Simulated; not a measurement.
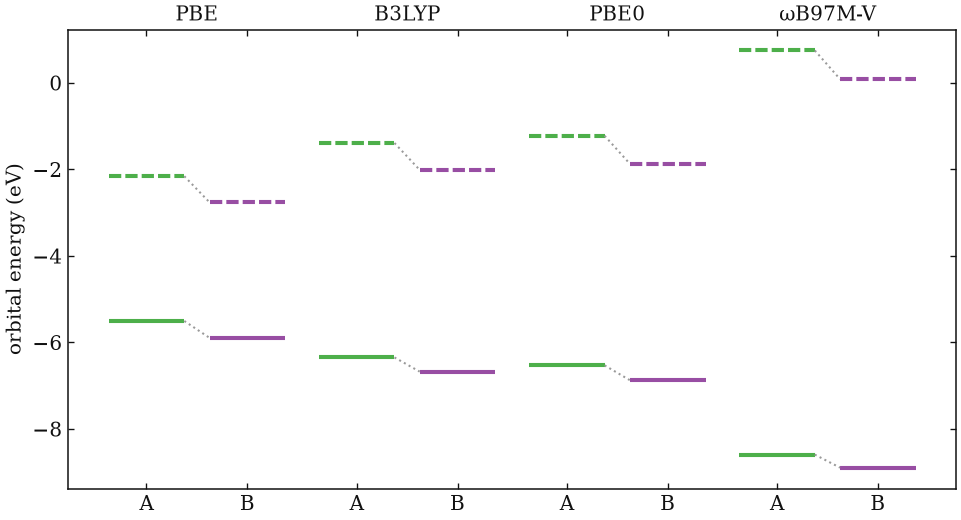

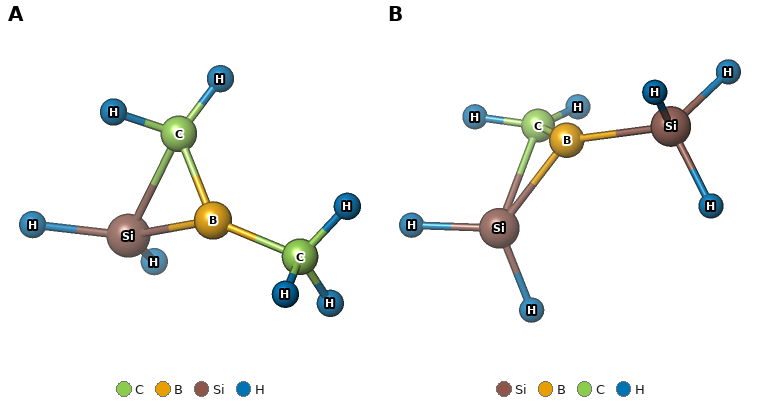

One change: A, C₂H₇BSi (SMILES CB1C[SiH2]1), becomes B, CH₇BSi₂ (SMILES [SiH3]B1C[SiH2]1). CH₃ on B is replaced by SiH₃. HOMO (solid) and LUMO (dashed) computed in def2-TZVPP at PBE0-D4/def2-TZVP geometries, both minima by their frequencies, gas phase. Empty levels above zero depend strongly on the basis.

Question: What does the change do to HOMO and LUMO?

Answer: PBE: the HOMO falls by 0.39 eV, the LUMO falls by 0.60 eV, and the separation goes from 3.35 to 3.13 eV. B3LYP: the HOMO falls by 0.33 eV, the LUMO falls by 0.62 eV, and the separation goes from 4.96 to 4.66 eV. PBE0: the HOMO falls by 0.34 eV, the LUMO falls by 0.65 eV, and the separation goes from 5.31 to 5.00 eV. ωB97M-V: the HOMO falls by 0.30 eV, the LUMO falls by 0.66 eV, and the separation goes from 9.34 to 8.98 eV.

Question: Do the functionals agree on the effect?

Answer: They agree on the direction for both levels; the HOMO shift lies between −0.39 and −0.30 eV and the LUMO shift between −0.66 and −0.60 eV, while the separations themselves differ by up to 6.0 eV between functionals.
